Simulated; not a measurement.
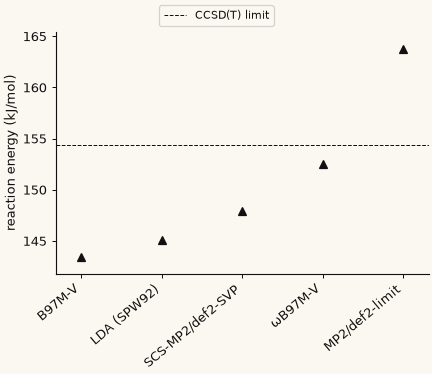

Electronic reaction energy of CH₄AlClO (C[O][AlH][Cl]) + H₂ ([H][H]) → CH₅AlO (C[O][AlH2]) + HCl (Cl) (SMILES in brackets) at several levels (functionals in def2-TZVPP unless a basis is named), isolated molecules at PBE0-D4 triple-zeta geometries, minima by their frequencies, no zero-point or thermal terms. The line is frozen-core CCSD(T) at the basis limit (MP2 extrapolated from triple and quadruple zeta, plus CCSD(T) less MP2 in a smaller set). The distance of SCS-MP2/def2-SVP to the limit includes basis error. The limit lies 4.8 kJ/mol from CCSD(T)/def2-TZVPP, so the line itself is uncertain by a part of that.

Question: What do zero-point energy and temperature add?

Answer: Zero-point change 3.3 kJ/mol; at 298.15 K and 1 bar the CCSD(T) limit plus thermal terms gives an enthalpy of reaction of 155.5 and a free energy of 149.7 kJ/mol (harmonic PBE0-D4 modes, ideal gas).

Question: Give the values.

Answer:
```tsv
level	kJ/mol	less CCSD(T) limit
B97M-V	143.4	−11.0
LDA (SPW92)	145.1	−9.3
SCS-MP2/def2-SVP	147.9	−6.5
ωB97M-V	152.6	−1.9
MP2/def2-limit	163.8	9.4
CCSD(T) limit	154.4	0.0
```

Known limits of this run: one conformer of each flexible molecule.
